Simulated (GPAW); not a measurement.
## 1T-HgBr2 monolayer in an electric field

Aim: the dipole that a field along the normal induces in 1T-HgBr2 monolayer.

Calculated with GPAW 26.7.0; GPAW, PAW setups; layer in a repeated cell with vacuum, relaxation of atoms and in-plane cell, in the first sound run; inputs show where later runs differ.

### Step 1. The structure

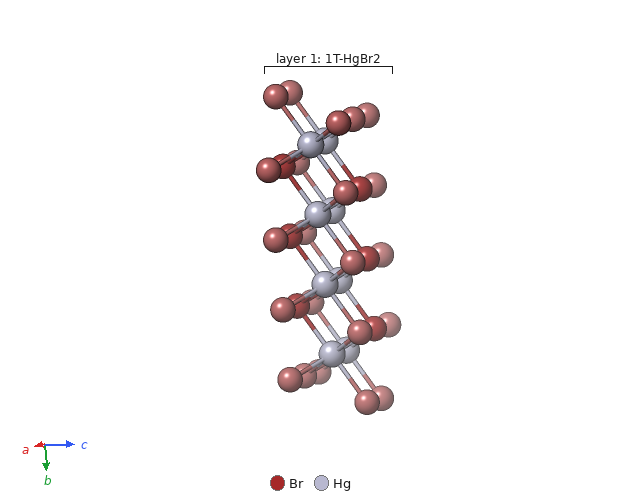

The starting structure, seen from the side, with the c axis across the page (bromine red, mercury light grey). 1×3×1 cells are drawn. Some periodic images of atoms are drawn too.

The cell holds 3 atoms: 2 Br and 1 Hg. Cell: a = 3.444 Å, b = 3.444 Å, c = 16.944 Å, α = 90.0°, β = 90.0°, γ = 120.0°. Vacuum lies along c.

### Step 2. Relaxation

Forces are removed first; all later runs use this geometry.

File run.py:

```python
import json
import numpy as np
from ase import Atoms
from ase.filters import FrechetCellFilter
from ase.optimize import BFGS
from gpaw import GPAW, PW

slab = Atoms(
    ['Br', 'Hg', 'Br'],
    positions=[
        [1.72193, 0.99416, 7.00000],
        [0.00000, 0.00000, 8.47217],
        [-0.00000, 1.98832, 9.94433]],
    cell=[[3.44386, 0.0, 0.0], [-1.72193, 2.98247, 0.0], [0.0, 0.0, 16.9443]],
    pbc=[True, True, True])

slab.calc = GPAW(mode=PW(600), xc='PBE', kpts={'size': (9, 9, 1), 'gamma': True},
                 occupations={'name': 'fermi-dirac', 'width': 0.05}, nbands='160%',
                 convergence={'density': 1e-05}, maxiter=200,
                 symmetry={'tolerance': 1e-3}, txt='slab.txt')
result = {}
# The in-plane cell is free; stress needs a cell that repeats along all three vectors
path = []
opt = BFGS(FrechetCellFilter(slab, mask=[1, 1, 0, 0, 0, 1]), maxstep=0.2)
opt.attach(lambda: path.append((slab.get_potential_energy(), slab.positions.tolist(), slab.get_forces().tolist())))
result['relaxed'] = bool(opt.run(fmax=0.02, steps=45))
result['path'] = path
result['cell'] = slab.cell.tolist()
print('in-plane lattice', slab.cell.cellpar().round(4)[[0, 1, 5]])
energy = slab.get_potential_energy()
fermi = slab.calc.get_fermi_level()
v = slab.calc.get_electrostatic_potential().mean((0, 1)) - fermi
n = slab.calc.get_pseudo_density().mean((0, 1))
L = slab.cell[2, 2]
z = np.arange(len(v)) * L / len(v)
low, high = slab.positions[:, 2].min(), slab.positions[:, 2].max()
below, above = np.interp([low - 4.8, high + 4.8], z, v)
slopes = [np.interp(x, z, np.gradient(v, z)) for x in (low - 4.8, high + 4.8)]
eps = np.array([[slab.calc.get_eigenvalues(k, s) for k in range(len(slab.calc.get_ibz_k_points()))]
                for s in range(slab.calc.get_number_of_spins())]) - fermi
top, bottom = eps[eps < 0].max(), eps[eps > 0].min()
dipole = slab.get_dipole_moment()[2]
print(f'energy {energy:.4f} eV, Fermi level {fermi:.4f} eV, dipole {dipole:.5f} e A')
print(f'potential 4.8 A off the faces, from the Fermi level: lower {below:.4f} eV, upper {above:.4f} eV')
print(f'slope of the potential there: lower {slopes[0]:.5f}, upper {slopes[1]:.5f} eV/A')
print(f'nearest levels on the mesh: {top:.4f} and {bottom:.4f} eV')
print('magnetic moment', round(slab.get_magnetic_moment(), 3))
result.update(energy=energy, fermi=fermi, dipole=dipole, below=below, above=above, slopes=slopes, edges=[top, bottom],
              z=z.tolist(), v=v.tolist(), n=n.tolist(), positions=slab.positions.tolist(),
              forces=slab.get_forces(apply_constraint=False).tolist(), moments=slab.get_magnetic_moments().tolist())
json.dump(result, open('result.json', 'w'))
```

Started as:

```console
$ OMP_NUM_THREADS=1 OPENBLAS_NUM_THREADS=1 python run.py
```

The program printed:

```text
Step          Energy          fmax
BFGS:    0       -2.012681        6.702903
BFGS:    1       -3.763925        4.269815
BFGS:    2       -5.133844        1.683805
BFGS:    3       -5.394397        0.765711
BFGS:    4       -5.447277        0.347165
BFGS:    5       -5.457336        0.363155
BFGS:    6       -5.468385        0.413451
BFGS:    7       -5.490027        0.428507
BFGS:    8       -5.518094        0.347269
BFGS:    9       -5.540627        0.165943
BFGS:   10       -5.547241        0.051277
BFGS:   11       -5.547667        0.006600
in-plane lattice [  4.1455   4.1455 120.    ]
energy -5.5477 eV, Fermi level -2.8129 eV, dipole 0.00035 e A
potential 4.8 A off the faces, from the Fermi level: lower 5.9136 eV, upper 5.9125 eV
slope of the potential there: lower 0.00024, upper 0.00030 eV/A
nearest levels on the mesh: -1.1382 and 0.9775 eV
magnetic moment 0.0
```

Run time: 16 min. Hardware: 1 thread of Arm Neoverse N1, shared host; peak memory 0.39 GiB.

Numbers from this step:

```
dipole along the normal                    : 3.51e-4 e·Å
levels nearest the Fermi level on the mesh : -1.138, 0.9775 eV from the Fermi level
```

The electrostatic potential energy of an electron (without an applied field's), less the Fermi level, planar mean by z:

| z (Å) | electrostatic potential energy of an electron (without an applied field's), less the Fermi level, planar mean (eV) |
| --- | --- |
| 0 | 5.91 |
| 1 | 5.91 |
| 2 | 5.91 |
| 3 | 5.91 |
| 4 | 5.91 |
| 5 | 5.81 |
| 6 | 3.61 |
| 7 | -8.58 |
| 8 | -4.67 |
| 9 | -3.86 |
| 10 | -8.89 |
| 11 | 3.96 |
| 12 | 5.83 |
| 13 | 5.91 |
| 14 | 5.91 |
| 15 | 5.91 |
| 16 | 5.91 |

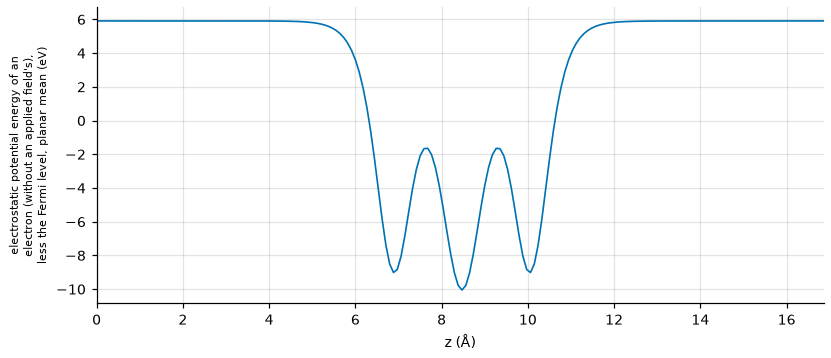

Electrostatic potential energy of an electron (without an applied field's), less the Fermi level, planar mean against z.

Pseudo valence density, planar mean against z:

```csv
z (Å),"pseudo valence density, planar mean (e/Å³)"
3,1.0e-5
4,2.4e-4
5,0.00560
6,0.119
7,0.277
8,0.566
9,0.477
10,0.269
11,0.104
12,0.00453
13,2.0e-4
14,8.9e-6
```

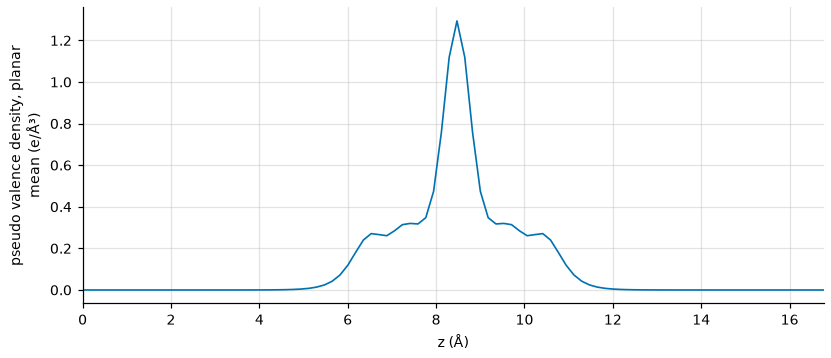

Pseudo valence density, planar mean, plotted against z.

The relaxation lowered the energy of the cell by 3.53 eV (energies extrapolated to zero smearing; the optimiser's log prints free energies). The largest force left on a free atom is 0.0025 eV/Å.

### Step 3. Plane waves, PBE

The work function is the vacuum plateau of the electrostatic potential less the Fermi level; a dipole layer lets the two faces have plateaus of their own.

This step: GPAW, PAW setups; slab in vacuum (GPAW 26.7.0).

The cell differs from the one that the last finished run ended in (c 16.944 → 17.171 Å).

Changes to run.py since step 2:

```diff
@@ -3,4 +3,2 @@
 from ase import Atoms
-from ase.filters import FrechetCellFilter
-from ase.optimize import BFGS
 from gpaw import GPAW, PW
@@ -10,21 +8,14 @@
     positions=[
-        [1.72193, 0.99416, 7.00000],
-        [0.00000, 0.00000, 8.47217],
-        [-0.00000, 1.98832, 9.94433]],
-    cell=[[3.44386, 0.0, 0.0], [-1.72193, 2.98247, 0.0], [0.0, 0.0, 16.9443]],
-    pbc=[True, True, True])
+        [2.07273, 1.19669, 7.00000],
+        [-0.00000, -0.00000, 8.58559],
+        [0.00000, 2.39339, 10.17117]],
+    cell=[[4.14546, -0.0, 0.0], [-2.07273, 3.59007, 0.0], [0.0, 0.0, 17.1712]],
+    pbc=[True, True, False])
 
-slab.calc = GPAW(mode=PW(600), xc='PBE', kpts={'size': (9, 9, 1), 'gamma': True},
+slab.calc = GPAW(mode=PW(400), xc='PBE', kpts={'size': (9, 9, 1), 'gamma': True},
                  occupations={'name': 'fermi-dirac', 'width': 0.05}, nbands='160%',
                  convergence={'density': 1e-05}, maxiter=200,
+                 poissonsolver={'dipolelayer': 'xy'},
                  symmetry={'tolerance': 1e-3}, txt='slab.txt')
 result = {}
-# The in-plane cell is free; stress needs a cell that repeats along all three vectors
-path = []
-opt = BFGS(FrechetCellFilter(slab, mask=[1, 1, 0, 0, 0, 1]), maxstep=0.2)
-opt.attach(lambda: path.append((slab.get_potential_energy(), slab.positions.tolist(), slab.get_forces().tolist())))
-result['relaxed'] = bool(opt.run(fmax=0.02, steps=45))
-result['path'] = path
-result['cell'] = slab.cell.tolist()
-print('in-plane lattice', slab.cell.cellpar().round(4)[[0, 1, 5]])
 energy = slab.get_potential_energy()
```

The program printed:

```text
energy -5.4861 eV, Fermi level -2.8638 eV, dipole -0.00031 e A
potential 4.8 A off the faces, from the Fermi level: lower 5.9213 eV, upper 5.9250 eV
slope of the potential there: lower -0.00007, upper 0.00007 eV/A
nearest levels on the mesh: -1.1288 and 0.9849 eV
magnetic moment 0.0
```

It took 49 s on 1 thread; peak memory 0.2 GiB.

This step gave:

- dipole along the normal: -3.10e-4 e·Å
- levels nearest the Fermi level on the mesh: -1.129, 0.9849 eV from the Fermi level
- upper work function: 5.925 eV
- lower work function: 5.921 eV
- upper ionisation energy: 7.054 eV

Electrostatic potential energy of an electron (without an applied field's), less the Fermi level, planar mean against z:

```csv
z (Å),"electrostatic potential energy of an electron (without an applied field's), less the Fermi level, planar mean (eV)"
0,5.92
2,5.92
4,5.92
6,4.30
8,-3.17
10,-8.00
12,5.81
14,5.92
16,5.93
```

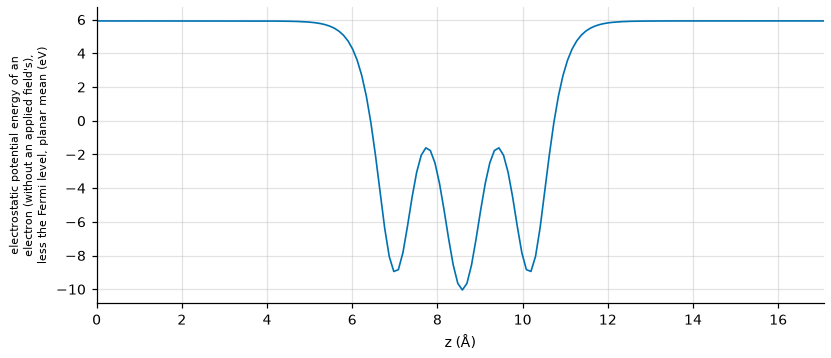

Electrostatic potential energy of an electron (without an applied field's), less the Fermi level, planar mean, plotted against z.

Pseudo valence density, planar mean against z:

| z (Å) | pseudo valence density, planar mean (e/Å³) |
| --- | --- |
| 3 | 6.8e-6 |
| 4 | 1.7e-4 |
| 5 | 0.00397 |
| 6 | 0.0871 |
| 7 | 0.267 |
| 8 | 0.442 |
| 9 | 0.646 |
| 10 | 0.285 |
| 11 | 0.140 |
| 12 | 0.00663 |
| 13 | 3.0e-4 |
| 14 | 1.3e-5 |

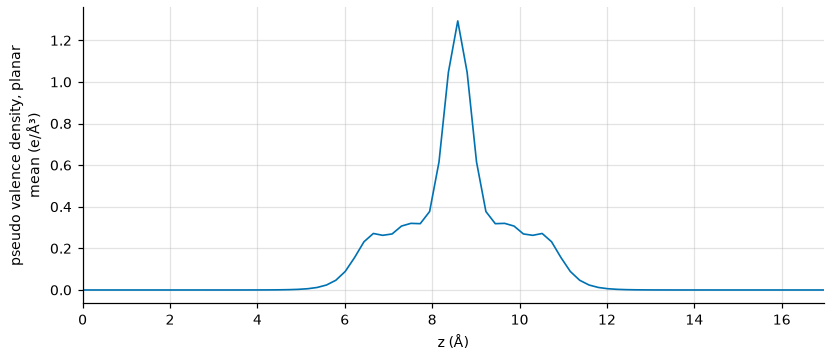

Pseudo valence density, planar mean, plotted against z.

The layer is gapped, so the Fermi level lies somewhere inside the gap, set by smearing and numerics, and these work functions are no property of the material; the band edges below the vacuum level are. The potential is flat to 7.0e-5 eV/Å where it is read, so the vacuum is wide enough.

### Step 4. In a field

A uniform field along the normal polarises the slab; the atoms stay fixed, so this is the electronic response alone.

Changes to run.py since step 3:

```diff
@@ -4,2 +4,3 @@
 from gpaw import GPAW, PW
+from gpaw.external import ConstantElectricField
 
@@ -18,2 +19,3 @@
                  poissonsolver={'dipolelayer': 'xy'},
+                 external=ConstantElectricField(-0.2, [0, 0, 1]),
                  symmetry={'tolerance': 1e-3}, txt='slab.txt')
```

The program printed:

```text
energy -5.4938 eV, Fermi level -2.8811 eV, dipole -0.07765 e A
potential 4.8 A off the faces, from the Fermi level: lower 5.4691 eV, upper 6.4132 eV
slope of the potential there: lower -0.00005, upper 0.00008 eV/A
nearest levels on the mesh: -1.1113 and 1.0001 eV
magnetic moment 0.0
```

Elapsed: 3 min, on 1 thread; peak memory 0.3 GiB.

Numbers from this step:

| Property | Result |
| --- | --- |
| dipole along the normal | -0.07765 e·Å |
| levels nearest the Fermi level on the mesh | -1.111, 1.000 eV from the Fermi level |
| potential below the slab, the applied field's own ramp left out | 5.469 eV from the Fermi level |
| potential above the slab, the applied field's own ramp left out | 6.413 eV from the Fermi level |

Table of electrostatic potential energy of an electron (without an applied field's), less the Fermi level, planar mean by z:

```
z (Å)  electrostatic potential energy of an electron (without an applied field's), less the Fermi level, planar mean (eV)
    0                                                                                                                5.94
    1                                                                                                                5.47
    2                                                                                                                5.47
    3                                                                                                                5.47
    4                                                                                                                5.47
    5                                                                                                                5.40
    6                                                                                                                3.89
    7                                                                                                               -9.18
    8                                                                                                               -3.25
    9                                                                                                               -5.45
   10                                                                                                               -7.74
   11                                                                                                                3.55
   12                                                                                                                6.28
   13                                                                                                                6.41
   14                                                                                                                6.41
   15                                                                                                                6.41
   16                                                                                                                6.41
   17                                                                                                                6.17
```

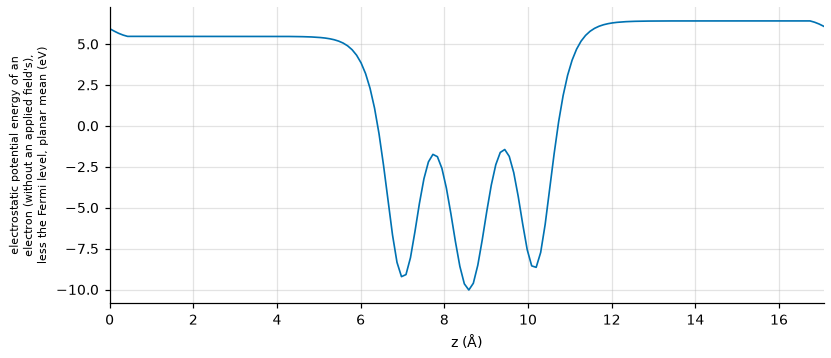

Electrostatic potential energy of an electron (without an applied field's), less the Fermi level, planar mean, plotted against z.

Force by atom:

| atom | x (eV/Å) | y (eV/Å) | z (eV/Å) | size |
| --- | --- | --- | --- | --- |
| Br1 | 0.0000 | 0.0000 | 0.0340 | 0.0340 |
| Hg2 | 0.0000 | 0.0000 | -0.0798 | 0.0798 |
| Br3 | 0.0000 | 0.0000 | 0.0458 | 0.0458 |

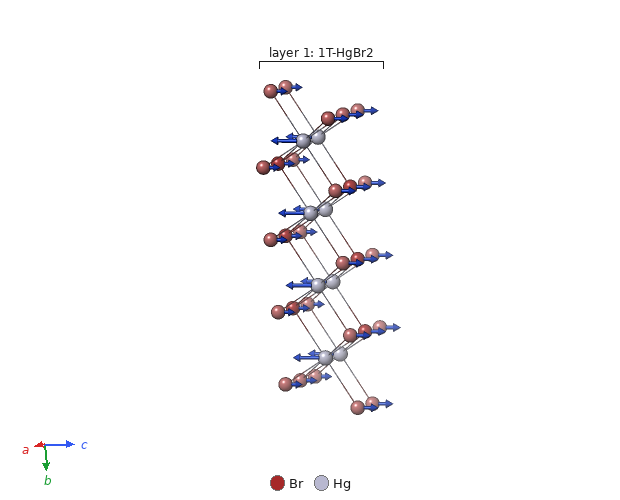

Force as arrows, the longest 0.0798 eV/Å. 1×3×1 cells are drawn. Some periodic images of atoms are drawn too.

The dipole is now -0.0776 e Å, against -3.1e-4 in the run without a field.

### Step 5. Field on

Changes to run.py since step 4:

```diff
@@ -19,3 +19,3 @@
                  poissonsolver={'dipolelayer': 'xy'},
-                 external=ConstantElectricField(-0.2, [0, 0, 1]),
+                 external=ConstantElectricField(-0.1, [0, 0, 1]),
                  symmetry={'tolerance': 1e-3}, txt='slab.txt')
```

The program printed:

```text
energy -5.4880 eV, Fermi level -2.8635 eV, dipole -0.03882 e A
potential 4.8 A off the faces, from the Fermi level: lower 5.6870 eV, upper 6.1590 eV
slope of the potential there: lower -0.00006, upper 0.00007 eV/A
nearest levels on the mesh: -1.1290 and 0.9841 eV
magnetic moment 0.0
```

Wall time 2.9 min (1 thread); peak memory 0.3 GiB.

This step gave:

```yaml
dipole_along_the_normal: -0.03882 e·Å
levels_nearest_the_fermi_level_on_the_mesh: -1.129, 0.9841 eV from the Fermi level
potential_below_the_slab_the_applied_field_s_own_ramp_left_out: 5.687 eV from the Fermi level
potential_above_the_slab_the_applied_field_s_own_ramp_left_out: 6.159 eV from the Fermi level
```

Electrostatic potential energy of an electron (without an applied field's), less the Fermi level, planar mean against z:

```csv
z (Å),"electrostatic potential energy of an electron (without an applied field's), less the Fermi level, planar mean (eV)"
0,5.92
1,5.69
2,5.69
3,5.69
4,5.68
5,5.62
6,4.09
7,-9.06
8,-3.22
9,-5.50
10,-7.88
11,3.33
12,6.03
13,6.15
14,6.16
15,6.16
16,6.16
17,6.04
```

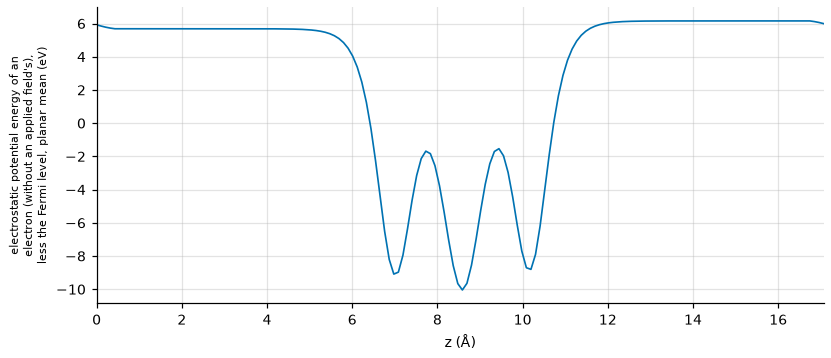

Electrostatic potential energy of an electron (without an applied field's), less the Fermi level, planar mean against z.

The dipole is now -0.0388 e Å, against -3.1e-4 in the run without a field.

### Step 6. In a field

Changes to run.py since step 5:

```diff
@@ -19,3 +19,3 @@
                  poissonsolver={'dipolelayer': 'xy'},
-                 external=ConstantElectricField(-0.1, [0, 0, 1]),
+                 external=ConstantElectricField(-0.05, [0, 0, 1]),
                  symmetry={'tolerance': 1e-3}, txt='slab.txt')
```

The program printed:

```text
energy -5.4866 eV, Fermi level -2.8698 eV, dipole -0.01941 e A
potential 4.8 A off the faces, from the Fermi level: lower 5.8112 eV, upper 6.0471 eV
slope of the potential there: lower -0.00006, upper 0.00007 eV/A
nearest levels on the mesh: -1.1228 and 0.9908 eV
magnetic moment 0.0
```

Elapsed: 3 min, on 1 thread; peak memory 0.3 GiB.

### Step 7. In a field

Changes to run.py since step 6:

```diff
@@ -19,3 +19,3 @@
                  poissonsolver={'dipolelayer': 'xy'},
-                 external=ConstantElectricField(-0.05, [0, 0, 1]),
+                 external=ConstantElectricField(0.05, [0, 0, 1]),
                  symmetry={'tolerance': 1e-3}, txt='slab.txt')
```

The program printed:

```text
energy -5.4866 eV, Fermi level -2.8698 eV, dipole 0.01941 e A
potential 4.8 A off the faces, from the Fermi level: lower 6.0472 eV, upper 5.8112 eV
slope of the potential there: lower -0.00007, upper 0.00006 eV/A
nearest levels on the mesh: -1.1228 and 0.9908 eV
magnetic moment 0.0
```

The job ended after 3 min (1 thread; peak memory 0.3 GiB).

### Step 8. Field on

Changes to run.py since step 7:

```diff
@@ -19,3 +19,3 @@
                  poissonsolver={'dipolelayer': 'xy'},
-                 external=ConstantElectricField(0.05, [0, 0, 1]),
+                 external=ConstantElectricField(0.1, [0, 0, 1]),
                  symmetry={'tolerance': 1e-3}, txt='slab.txt')
```

The program printed:

```text
energy -5.4880 eV, Fermi level -2.8635 eV, dipole 0.03882 e A
potential 4.8 A off the faces, from the Fermi level: lower 6.1590 eV, upper 5.6870 eV
slope of the potential there: lower -0.00007, upper 0.00006 eV/A
nearest levels on the mesh: -1.1291 and 0.9841 eV
magnetic moment 0.0
```

Run time: 2.9 min. Hardware: 1 thread; peak memory 0.3 GiB.

The electrostatic potential energy of an electron (without an applied field's), less the Fermi level, planar mean by z:

```csv
z (Å),"electrostatic potential energy of an electron (without an applied field's), less the Fermi level, planar mean (eV)"
0,5.92
1,6.16
2,6.16
3,6.16
4,6.16
5,6.09
6,4.51
7,-8.78
8,-3.12
9,-5.57
10,-8.13
11,2.93
12,5.57
13,5.68
14,5.69
15,5.69
16,5.69
17,5.81
```

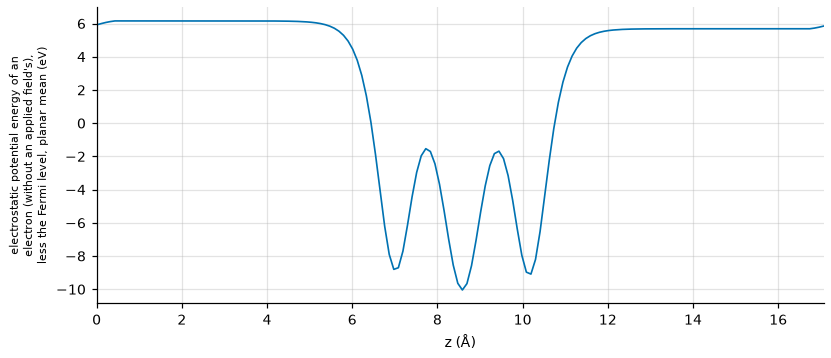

Electrostatic potential energy of an electron (without an applied field's), less the Fermi level, planar mean against z.

The dipole is now 0.0388 e Å, against -3.1e-4 in the run without a field.

(Continued in part 2 of 2.)

[Logs are printed without paths, hosts, clocks, repeated set-up lines and the standing remarks that a program may print on its own settings, such as how far it seeks lower states.]

[Hosts, paths, dates, database ids (printed as entryN), source tags and the programs' standing remarks are cut or masked in the printed files.]
